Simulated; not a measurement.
# Band gap in an electric field: MoSi₂N₄ bilayer, AB

Runs of a MoSi₂N₄ bilayer, AB, by PBE; each point is a run of its own.

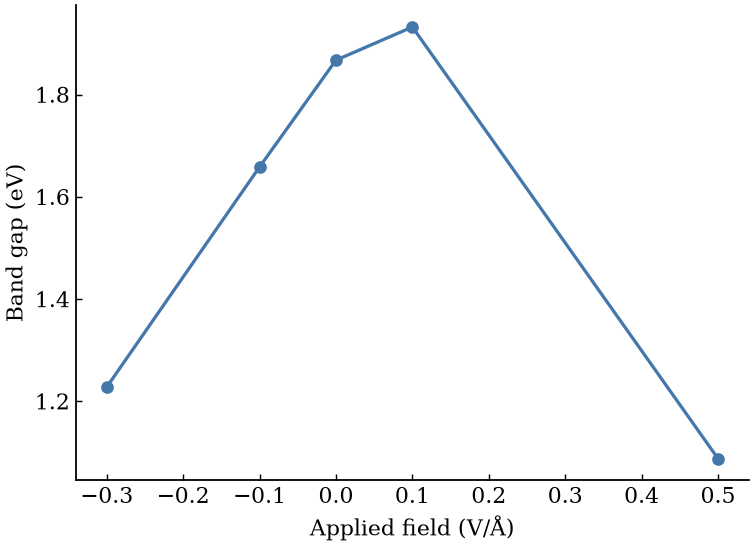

Without a field the gap is 1.87 eV; at 0.5 V/Å it is 1.09 eV.

Values given without a source come from calculations.

Measured cost of this study's runs, whether or not they are used above (PBE-D3(BJ), Si2MoN4, 14 atoms, k-mesh 18×18×1, cutoff 420 eV), all on 4 threads of Arm Neoverse N1, shared host:

| run | runs | wall time |
| --- | --- | --- |
| SCF, bands and DOS | 2 | 1.9 to 2 min each |
| SCF and bands | 3 | 73 to 80 s each |
